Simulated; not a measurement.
## Molecular dynamics, with input and output: BH3ClOF (part 1 of 3)

The run: molecular dynamics of BH3ClOF. Method and program: RKS PBE0-D4/def2-SVP.

It belongs to a series of runs on one base structure; here: dynamics from the highest image of the converged band. Figures and captions count atoms from 1; the log counts them from 0 in places.

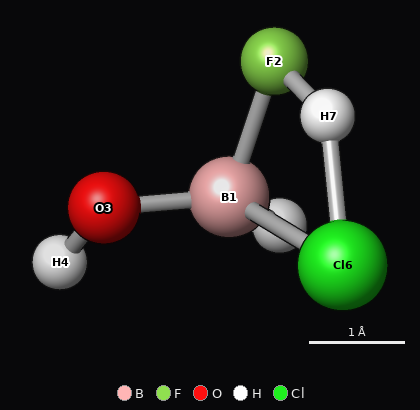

The structure as given in the input (ball-and-stick view, seen at a tilt; atoms are numbered from 1 in the order of the input). Bond lengths as drawn: B–Cl 2.07 Å, B–F 1.58 Å, B–H 1.20 Å, B–O 1.35 Å, Cl–H 1.61 Å, F–H 1.10 Å and H–O 0.96 Å.

### Input file
```yaml
crystal:
  periodic: [false, false, false]
  atoms:
    - { symbol: B, position_ang: [0.099834, 0.124583, 0.076094] }
    - { symbol: F, position_ang: [-0.003625, -0.039065, 1.642196] }
    - { symbol: O, position_ang: [1.31417, -0.317233, -0.313821] }
    - { symbol: H, position_ang: [1.317553, -0.682368, -1.202055] }
    - { symbol: H, position_ang: [-0.947127, -0.15095, -0.44694] }
    - { symbol: Cl, position_ang: [0.070434, 2.161811, 0.454408] }
    - { symbol: H, position_ang: [0.007459, 1.065623, 1.631819] }
basis:
  gaussian: { orbitals: def2-SVP }
hamiltonian:
  xc: pbe0
  dispersion: d4
md:
  timestep: 0.5
  n_steps: 200
  ensemble: nve
  temperature: 300.0
  initial_velocities: maxwell_boltzmann
  seed: 9518
```

Run on 1 thread of Arm Neoverse V2, 24 GiB of memory available, shared host.

Command:
```bash
dft run input.yaml --threads 1 --pin off --max-ram 2048MiB --backend cpu --events-out ev --progress --plain --runs-dir out
```

### Output
```
Engine: dft, aarch64-unknown-linux-gnu
Functional definition: PBE0
  parameter a = 0.25
  parameter kappa = 0.804
  parameter beta = 0.06672455060314922
  exchange = (1 - a)*pbe_x(kappa = kappa, mu = beta*pi^2/3) + a*exact_x
  correlation = pbe_c(beta = beta)
786 factors; integrals over basis functions are off by at most 3.8e-4 eV
mean field evaluation 1: about -17992.1337 eV, gradient 4.5e1 eV
mean field evaluation 2: about -17987.7978 eV, gradient 6.7e1 eV
mean field evaluation 4: about -17995.5206 eV, gradient 1.4e0 eV
mean field evaluation 8: about -17995.5644 eV, gradient 5.0e-2 eV
mean field -17995.56439937 eV, -661.3247938452 hartree, gradient 7.8e-6 eV, S^2 0.000000; 0 other end points of the search recorded, 0 dependent functions left out
the calculation of the forces begins
reference -17995.56441947 eV, -661.3247945838 hartree; 21, 21 occupied and 54, 54 virtual orbitals, 786 factors
md step     0: t =     0.00 fs  T =   300.0 K  F+E_penalty+E_count = -17995.65356352 eV  E_kin = 0.193890 eV  conserved = -17995.45967352 eV  (25 SCF iters)
these checks for a lower state are left out or cut short: starts, cluster_reference, orbital_swaps, neighbouring_geometries, increment
786 factors; integrals over basis functions are off by at most 3.5e-4 eV
mean field evaluation 16: about -17995.5174 eV, gradient 1.1e0 eV
mean field -17995.56090369 eV, -661.3246653813 hartree, gradient 1.1e-5 eV, S^2 0.000000; 0 other end points of the search recorded, 0 dependent functions left out
the calculation of the forces begins
reference -17995.56092379 eV, -661.3246661201 hartree; 21, 21 occupied and 54, 54 virtual orbitals, 786 factors
md step     1: t =     0.50 fs  T =   294.7 K  F+E_penalty+E_count = -17995.65004421 eV  E_kin = 0.190460 eV  conserved = -17995.45958413 eV  (30 SCF iters, 3 dispersion substeps)
[... from here on the SCF iterations and repeated set-up lines of each step are left out, up to the last step ...]
md step     2: t =     1.00 fs  T =   280.7 K  F+E_penalty+E_count = -17995.64078748 eV  E_kin = 0.181401 eV  conserved = -17995.45938692 eV  (30 SCF iters, 3 dispersion substeps)
md step     3: t =     1.50 fs  T =   262.5 K  F+E_penalty+E_count = -17995.62883968 eV  E_kin = 0.169663 eV  conserved = -17995.45917643 eV  (31 SCF iters, 3 dispersion substeps)
md step     4: t =     2.00 fs  T =   245.2 K  F+E_penalty+E_count = -17995.61749609 eV  E_kin = 0.158462 eV  conserved = -17995.45903385 eV  (31 SCF iters, 3 dispersion substeps)
md step     5: t =     2.50 fs  T =   232.1 K  F+E_penalty+E_count = -17995.60900416 eV  E_kin = 0.149999 eV  conserved = -17995.45900467 eV  (31 SCF iters, 3 dispersion substeps)
md step     6: t =     3.00 fs  T =   223.9 K  F+E_penalty+E_count = -17995.60382307 eV  E_kin = 0.144731 eV  conserved = -17995.45909238 eV  (31 SCF iters, 3 dispersion substeps)
md step     7: t =     3.50 fs  T =   218.7 K  F+E_penalty+E_count = -17995.60057803 eV  E_kin = 0.141322 eV  conserved = -17995.45925600 eV  (31 SCF iters, 3 dispersion substeps)
md step     8: t =     4.00 fs  T =   212.5 K  F+E_penalty+E_count = -17995.59673322 eV  E_kin = 0.137317 eV  conserved = -17995.45941576 eV  (31 SCF iters, 3 dispersion substeps)
md step     9: t =     4.50 fs  T =   201.8 K  F+E_penalty+E_count = -17995.58986876 eV  E_kin = 0.130393 eV  conserved = -17995.45947543 eV  (31 SCF iters, 3 dispersion substeps)
md step    10: t =     5.00 fs  T =   185.4 K  F+E_penalty+E_count = -17995.57916657 eV  E_kin = 0.119795 eV  conserved = -17995.45937191 eV  (31 SCF iters, 3 dispersion substeps)
md step    11: t =     5.50 fs  T =   165.9 K  F+E_penalty+E_count = -17995.56632369 eV  E_kin = 0.107189 eV  conserved = -17995.45913446 eV  (31 SCF iters, 3 dispersion substeps)
md step    12: t =     6.00 fs  T =   148.7 K  F+E_penalty+E_count = -17995.55503151 eV  E_kin = 0.096133 eV  conserved = -17995.45889818 eV  (24 SCF iters, 3 dispersion substeps)
md step    13: t =     6.50 fs  T =   139.4 K  F+E_penalty+E_count = -17995.54890082 eV  E_kin = 0.090078 eV  conserved = -17995.45882234 eV  (23 SCF iters, 3 dispersion substeps)
md step    14: t =     7.00 fs  T =   139.4 K  F+E_penalty+E_count = -17995.54908391 eV  E_kin = 0.090123 eV  conserved = -17995.45896108 eV  (23 SCF iters, 3 dispersion substeps)
md step    15: t =     7.50 fs  T =   145.8 K  F+E_penalty+E_count = -17995.55347650 eV  E_kin = 0.094263 eV  conserved = -17995.45921391 eV  (24 SCF iters, 3 dispersion substeps)
md step    16: t =     8.00 fs  T =   152.9 K  F+E_penalty+E_count = -17995.55820126 eV  E_kin = 0.098788 eV  conserved = -17995.45941302 eV  (31 SCF iters, 3 dispersion substeps)
md step    17: t =     8.50 fs  T =   155.8 K  F+E_penalty+E_count = -17995.56012721 eV  E_kin = 0.100676 eV  conserved = -17995.45945090 eV  (26 SCF iters, 3 dispersion substeps)
md step    18: t =     9.00 fs  T =   153.5 K  F+E_penalty+E_count = -17995.55855124 eV  E_kin = 0.099219 eV  conserved = -17995.45933221 eV  (31 SCF iters, 3 dispersion substeps)
md step    19: t =     9.50 fs  T =   148.6 K  F+E_penalty+E_count = -17995.55520598 eV  E_kin = 0.096067 eV  conserved = -17995.45913901 eV  (31 SCF iters, 3 dispersion substeps)
md step    20: t =    10.00 fs  T =   145.6 K  F+E_penalty+E_count = -17995.55304144 eV  E_kin = 0.094072 eV  conserved = -17995.45896909 eV  (24 SCF iters, 3 dispersion substeps)
md step    21: t =    10.50 fs  T =   148.2 K  F+E_penalty+E_count = -17995.55469443 eV  E_kin = 0.095800 eV  conserved = -17995.45889487 eV  (23 SCF iters, 3 dispersion substeps)
md step    22: t =    11.00 fs  T =   158.4 K  F+E_penalty+E_count = -17995.56132467 eV  E_kin = 0.102378 eV  conserved = -17995.45894629 eV  (23 SCF iters, 3 dispersion substeps)
md step    23: t =    11.50 fs  T =   174.9 K  F+E_penalty+E_count = -17995.57212320 eV  E_kin = 0.113016 eV  conserved = -17995.45910763 eV  (24 SCF iters, 3 dispersion substeps)
md step    24: t =    12.00 fs  T =   193.8 K  F+E_penalty+E_count = -17995.58456733 eV  E_kin = 0.125247 eV  conserved = -17995.45931994 eV  (31 SCF iters, 3 dispersion substeps)
md step    25: t =    12.50 fs  T =   210.2 K  F+E_penalty+E_count = -17995.59537505 eV  E_kin = 0.135883 eV  conserved = -17995.45949247 eV  (31 SCF iters, 3 dispersion substeps)
md step    26: t =    13.00 fs  T =   220.3 K  F+E_penalty+E_count = -17995.60193921 eV  E_kin = 0.142404 eV  conserved = -17995.45953499 eV  (31 SCF iters, 3 dispersion substeps)
md step    27: t =    13.50 fs  T =   223.2 K  F+E_penalty+E_count = -17995.60369783 eV  E_kin = 0.144284 eV  conserved = -17995.45941366 eV  (31 SCF iters, 3 dispersion substeps)
md step    28: t =    14.00 fs  T =   221.9 K  F+E_penalty+E_count = -17995.60259059 eV  E_kin = 0.143393 eV  conserved = -17995.45919760 eV  (30 SCF iters, 3 dispersion substeps)
md step    29: t =    14.50 fs  T =   221.1 K  F+E_penalty+E_count = -17995.60195491 eV  E_kin = 0.142917 eV  conserved = -17995.45903756 eV  (30 SCF iters, 3 dispersion substeps)
md step    30: t =    15.00 fs  T =   224.7 K  F+E_penalty+E_count = -17995.60425006 eV  E_kin = 0.145192 eV  conserved = -17995.45905829 eV  (30 SCF iters, 3 dispersion substeps)
md step    31: t =    15.50 fs  T =   232.0 K  F+E_penalty+E_count = -17995.60921180 eV  E_kin = 0.149962 eV  conserved = -17995.45924997 eV  (30 SCF iters, 3 dispersion substeps)
md step    32: t =    16.00 fs  T =   239.1 K  F+E_penalty+E_count = -17995.61399514 eV  E_kin = 0.154521 eV  conserved = -17995.45947433 eV  (30 SCF iters, 3 dispersion substeps)
md step    33: t =    16.50 fs  T =   240.8 K  F+E_penalty+E_count = -17995.61521571 eV  E_kin = 0.155635 eV  conserved = -17995.45958032 eV  (30 SCF iters, 3 dispersion substeps)
md step    34: t =    17.00 fs  T =   234.7 K  F+E_penalty+E_count = -17995.61122690 eV  E_kin = 0.151717 eV  conserved = -17995.45950979 eV  (30 SCF iters, 3 dispersion substeps)
md step    35: t =    17.50 fs  T =   222.4 K  F+E_penalty+E_count = -17995.60305468 eV  E_kin = 0.143742 eV  conserved = -17995.45931290 eV  (26 SCF iters, 3 dispersion substeps)
md step    36: t =    18.00 fs  T =   208.3 K  F+E_penalty+E_count = -17995.59369501 eV  E_kin = 0.134601 eV  conserved = -17995.45909387 eV  (31 SCF iters, 3 dispersion substeps)
md step    37: t =    18.50 fs  T =   197.4 K  F+E_penalty+E_count = -17995.58653067 eV  E_kin = 0.127581 eV  conserved = -17995.45895002 eV  (30 SCF iters, 3 dispersion substeps)
md step    38: t =    19.00 fs  T =   193.2 K  F+E_penalty+E_count = -17995.58380943 eV  E_kin = 0.124875 eV  conserved = -17995.45893466 eV  (31 SCF iters, 3 dispersion substeps)
md step    39: t =    19.50 fs  T =   196.1 K  F+E_penalty+E_count = -17995.58578217 eV  E_kin = 0.126734 eV  conserved = -17995.45904817 eV  (31 SCF iters, 3 dispersion substeps)
md step    40: t =    20.00 fs  T =   203.4 K  F+E_penalty+E_count = -17995.59067861 eV  E_kin = 0.131434 eV  conserved = -17995.45924494 eV  (31 SCF iters, 3 dispersion substeps)
md step    41: t =    20.50 fs  T =   210.4 K  F+E_penalty+E_count = -17995.59543378 eV  E_kin = 0.135988 eV  conserved = -17995.45944622 eV  (31 SCF iters, 3 dispersion substeps)
md step    42: t =    21.00 fs  T =   212.6 K  F+E_penalty+E_count = -17995.59695022 eV  E_kin = 0.137391 eV  conserved = -17995.45955955 eV  (31 SCF iters, 3 dispersion substeps)
md step    43: t =    21.50 fs  T =   207.4 K  F+E_penalty+E_count = -17995.59355488 eV  E_kin = 0.134043 eV  conserved = -17995.45951229 eV  (31 SCF iters, 3 dispersion substeps)
md step    44: t =    22.00 fs  T =   196.2 K  F+E_penalty+E_count = -17995.58609520 eV  E_kin = 0.126796 eV  conserved = -17995.45929894 eV  (31 SCF iters, 3 dispersion substeps)
md step    45: t =    22.50 fs  T =   184.0 K  F+E_penalty+E_count = -17995.57795572 eV  E_kin = 0.118943 eV  conserved = -17995.45901276 eV  (31 SCF iters, 3 dispersion substeps)
md step    46: t =    23.00 fs  T =   177.6 K  F+E_penalty+E_count = -17995.57357413 eV  E_kin = 0.114761 eV  conserved = -17995.45881354 eV  (25 SCF iters, 3 dispersion substeps)
md step    47: t =    23.50 fs  T =   181.3 K  F+E_penalty+E_count = -17995.57600717 eV  E_kin = 0.117183 eV  conserved = -17995.45882409 eV  (24 SCF iters, 3 dispersion substeps)
md step    48: t =    24.00 fs  T =   195.0 K  F+E_penalty+E_count = -17995.58509248 eV  E_kin = 0.126056 eV  conserved = -17995.45903638 eV  (31 SCF iters, 3 dispersion substeps)
md step    49: t =    24.50 fs  T =   213.9 K  F+E_penalty+E_count = -17995.59756751 eV  E_kin = 0.138246 eV  conserved = -17995.45932119 eV  (31 SCF iters, 3 dispersion substeps)
md step    50: t =    25.00 fs  T =   231.3 K  F+E_penalty+E_count = -17995.60900867 eV  E_kin = 0.149480 eV  conserved = -17995.45952902 eV  (31 SCF iters, 3 dispersion substeps)
md step    51: t =    25.50 fs  T =   242.2 K  F+E_penalty+E_count = -17995.61613086 eV  E_kin = 0.156552 eV  conserved = -17995.45957914 eV  (31 SCF iters, 3 dispersion substeps)
md step    52: t =    26.00 fs  T =   245.4 K  F+E_penalty+E_count = -17995.61809384 eV  E_kin = 0.158618 eV  conserved = -17995.45947625 eV  (31 SCF iters, 3 dispersion substeps)
md step    53: t =    26.50 fs  T =   243.3 K  F+E_penalty+E_count = -17995.61649397 eV  E_kin = 0.157216 eV  conserved = -17995.45927749 eV  (26 SCF iters, 3 dispersion substeps)
md step    54: t =    27.00 fs  T =   240.5 K  F+E_penalty+E_count = -17995.61447883 eV  E_kin = 0.155418 eV  conserved = -17995.45906056 eV  (31 SCF iters, 3 dispersion substeps)
md step    55: t =    27.50 fs  T =   242.3 K  F+E_penalty+E_count = -17995.61548450 eV  E_kin = 0.156577 eV  conserved = -17995.45890793 eV  (31 SCF iters, 3 dispersion substeps)
md step    56: t =    28.00 fs  T =   252.2 K  F+E_penalty+E_count = -17995.62189807 eV  E_kin = 0.163007 eV  conserved = -17995.45889080 eV  (31 SCF iters, 3 dispersion substeps)
md step    57: t =    28.50 fs  T =   270.6 K  F+E_penalty+E_count = -17995.63395028 eV  E_kin = 0.174913 eV  conserved = -17995.45903692 eV  (31 SCF iters, 3 dispersion substeps)
md step    58: t =    29.00 fs  T =   294.0 K  F+E_penalty+E_count = -17995.64933399 eV  E_kin = 0.190037 eV  conserved = -17995.45929733 eV  (31 SCF iters, 3 dispersion substeps)
md step    59: t =    29.50 fs  T =   316.4 K  F+E_penalty+E_count = -17995.66401292 eV  E_kin = 0.204464 eV  conserved = -17995.45954872 eV  (31 SCF iters, 3 dispersion substeps)
md step    60: t =    30.00 fs  T =   331.9 K  F+E_penalty+E_count = -17995.67413832 eV  E_kin = 0.214488 eV  conserved = -17995.45965021 eV  (31 SCF iters, 3 dispersion substeps)
md step    61: t =    30.50 fs  T =   338.3 K  F+E_penalty+E_count = -17995.67817647 eV  E_kin = 0.218642 eV  conserved = -17995.45953423 eV  (31 SCF iters, 3 dispersion substeps)
md step    62: t =    31.00 fs  T =   338.3 K  F+E_penalty+E_count = -17995.67789412 eV  E_kin = 0.218627 eV  conserved = -17995.45926675 eV  (31 SCF iters, 3 dispersion substeps)
md step    63: t =    31.50 fs  T =   337.8 K  F+E_penalty+E_count = -17995.67733168 eV  E_kin = 0.218314 eV  conserved = -17995.45901794 eV  (31 SCF iters, 3 dispersion substeps)
md step    64: t =    32.00 fs  T =   342.4 K  F+E_penalty+E_count = -17995.68025408 eV  E_kin = 0.221313 eV  conserved = -17995.45894137 eV  (31 SCF iters, 3 dispersion substeps)
md step    65: t =    32.50 fs  T =   354.0 K  F+E_penalty+E_count = -17995.68786433 eV  E_kin = 0.228804 eV  conserved = -17995.45906005 eV  (31 SCF iters, 3 dispersion substeps)
md step    66: t =    33.00 fs  T =   370.0 K  F+E_penalty+E_count = -17995.69842839 eV  E_kin = 0.239160 eV  conserved = -17995.45926816 eV  (30 SCF iters, 3 dispersion substeps)
md step    67: t =    33.50 fs  T =   385.9 K  F+E_penalty+E_count = -17995.70881294 eV  E_kin = 0.249380 eV  conserved = -17995.45943332 eV  (30 SCF iters, 3 dispersion substeps)
md step    68: t =    34.00 fs  T =   397.6 K  F+E_penalty+E_count = -17995.71647690 eV  E_kin = 0.256989 eV  conserved = -17995.45948829 eV  (30 SCF iters, 3 dispersion substeps)
md step    69: t =    34.50 fs  T =   404.0 K  F+E_penalty+E_count = -17995.72055975 eV  E_kin = 0.261119 eV  conserved = -17995.45944062 eV  (30 SCF iters, 3 dispersion substeps)
md step    70: t =    35.00 fs  T =   406.2 K  F+E_penalty+E_count = -17995.72184232 eV  E_kin = 0.262512 eV  conserved = -17995.45933080 eV  (26 SCF iters, 3 dispersion substeps)
md step    71: t =    35.50 fs  T =   406.8 K  F+E_penalty+E_count = -17995.72214378 eV  E_kin = 0.262946 eV  conserved = -17995.45919773 eV  (30 SCF iters, 3 dispersion substeps)
md step    72: t =    36.00 fs  T =   409.4 K  F+E_penalty+E_count = -17995.72366665 eV  E_kin = 0.264589 eV  conserved = -17995.45907758 eV  (30 SCF iters, 3 dispersion substeps)
md step    73: t =    36.50 fs  T =   416.7 K  F+E_penalty+E_count = -17995.72835285 eV  E_kin = 0.269335 eV  conserved = -17995.45901789 eV  (30 SCF iters, 3 dispersion substeps)
md step    74: t =    37.00 fs  T =   430.2 K  F+E_penalty+E_count = -17995.73710993 eV  E_kin = 0.278042 eV  conserved = -17995.45906746 eV  (31 SCF iters, 3 dispersion substeps)
md step    75: t =    37.50 fs  T =   448.5 K  F+E_penalty+E_count = -17995.74909439 eV  E_kin = 0.289863 eV  conserved = -17995.45923126 eV  (31 SCF iters, 3 dispersion substeps)
md step    76: t =    38.00 fs  T =   467.7 K  F+E_penalty+E_count = -17995.76171767 eV  E_kin = 0.302289 eV  conserved = -17995.45942889 eV  (30 SCF iters, 3 dispersion substeps)
md step    77: t =    38.50 fs  T =   483.4 K  F+E_penalty+E_count = -17995.77191564 eV  E_kin = 0.312392 eV  conserved = -17995.45952376 eV  (30 SCF iters, 3 dispersion substeps)
md step    78: t =    39.00 fs  T =   493.2 K  F+E_penalty+E_count = -17995.77818867 eV  E_kin = 0.318760 eV  conserved = -17995.45942908 eV  (30 SCF iters, 3 dispersion substeps)
md step    79: t =    39.50 fs  T =   499.3 K  F+E_penalty+E_count = -17995.78186660 eV  E_kin = 0.322669 eV  conserved = -17995.45919737 eV  (30 SCF iters, 3 dispersion substeps)
md step    80: t =    40.00 fs  T =   506.5 K  F+E_penalty+E_count = -17995.78632614 eV  E_kin = 0.327334 eV  conserved = -17995.45899247 eV  (30 SCF iters, 3 dispersion substeps)
md step    81: t =    40.50 fs  T =   519.3 K  F+E_penalty+E_count = -17995.79460223 eV  E_kin = 0.335651 eV  conserved = -17995.45895150 eV  (30 SCF iters, 3 dispersion substeps)
md step    82: t =    41.00 fs  T =   538.9 K  F+E_penalty+E_count = -17995.80737934 eV  E_kin = 0.348306 eV  conserved = -17995.45907382 eV  (30 SCF iters, 3 dispersion substeps)
md step    83: t =    41.50 fs  T =   562.8 K  F+E_penalty+E_count = -17995.82295435 eV  E_kin = 0.363707 eV  conserved = -17995.45924741 eV  (31 SCF iters, 3 dispersion substeps)
md step    84: t =    42.00 fs  T =   587.1 K  F+E_penalty+E_count = -17995.83883584 eV  E_kin = 0.379473 eV  conserved = -17995.45936293 eV  (30 SCF iters, 3 dispersion substeps)
md step    85: t =    42.50 fs  T =   609.6 K  F+E_penalty+E_count = -17995.85337669 eV  E_kin = 0.393991 eV  conserved = -17995.45938613 eV  (30 SCF iters, 3 dispersion substeps)
md step    86: t =    43.00 fs  T =   629.7 K  F+E_penalty+E_count = -17995.86634189 eV  E_kin = 0.406997 eV  conserved = -17995.45934501 eV  (30 SCF iters, 3 dispersion substeps)
```

Run time: the PBE0-D4/def2-SVP dynamics run behind this (7 atoms in its input) needed 6.4 min on one thread of Arm Neoverse V2. The machine was shared, so the time is rough. The program was a development build.
